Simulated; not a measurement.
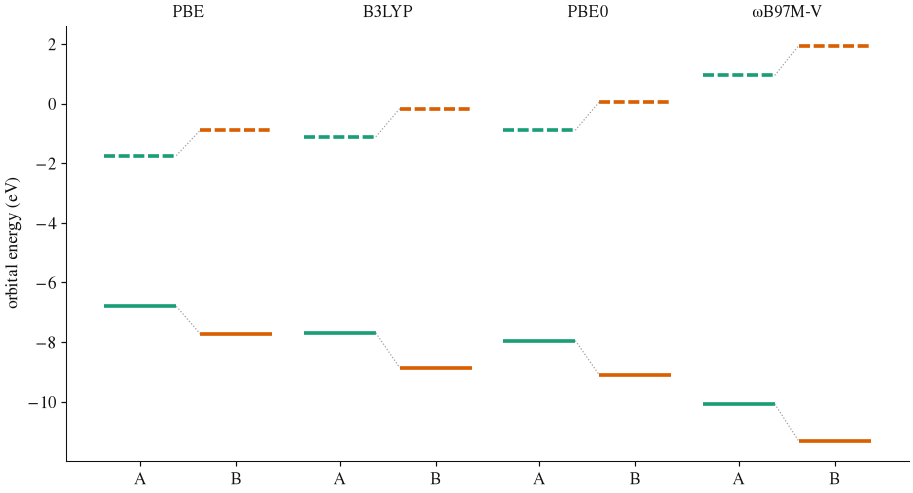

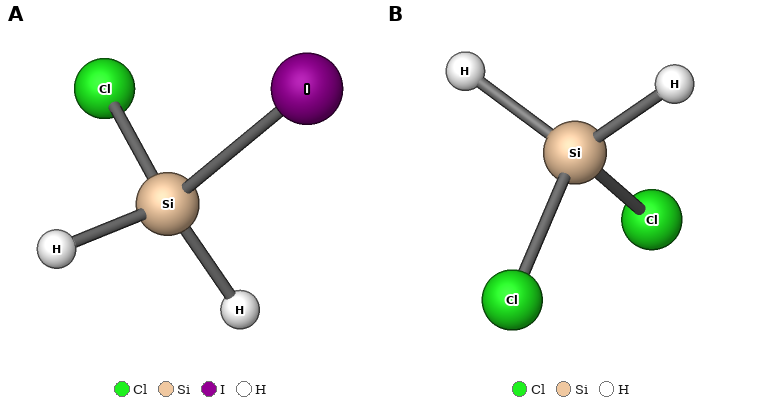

One change: A, SiH₂ICl (SMILES Cl[SiH2]I), becomes B, SiH₂Cl₂ (SMILES Cl[SiH2]Cl). I on Si is replaced by Cl. HOMO (solid) and LUMO (dashed) computed in def2-TZVPP at PBE0-D4/def2-TZVP geometries, both minima by their frequencies, gas phase. Empty levels above zero depend strongly on the basis.

**What does the change do to HOMO and LUMO?**

PBE: the HOMO falls by 0.93 eV, the LUMO rises by 0.85 eV, and the separation goes from 5.05 to 6.83 eV. B3LYP: the HOMO falls by 1.17 eV, the LUMO rises by 0.94 eV, and the separation goes from 6.58 to 8.69 eV. PBE0: the HOMO falls by 1.15 eV, the LUMO rises by 0.94 eV, and the separation goes from 7.06 to 9.15 eV. ωB97M-V: the HOMO falls by 1.25 eV, the LUMO rises by 1.00 eV, and the separation goes from 11.02 to 13.26 eV.

**Do the functionals agree on the effect?**

They agree on the direction for both levels; the HOMO shift lies between −1.25 and −0.93 eV and the LUMO shift between 0.85 and 1.00 eV, while the separations themselves differ by up to 6.4 eV between functionals.

Note: core potentials past krypton; spin-orbit coupling is left out, and with I it can shift these values.
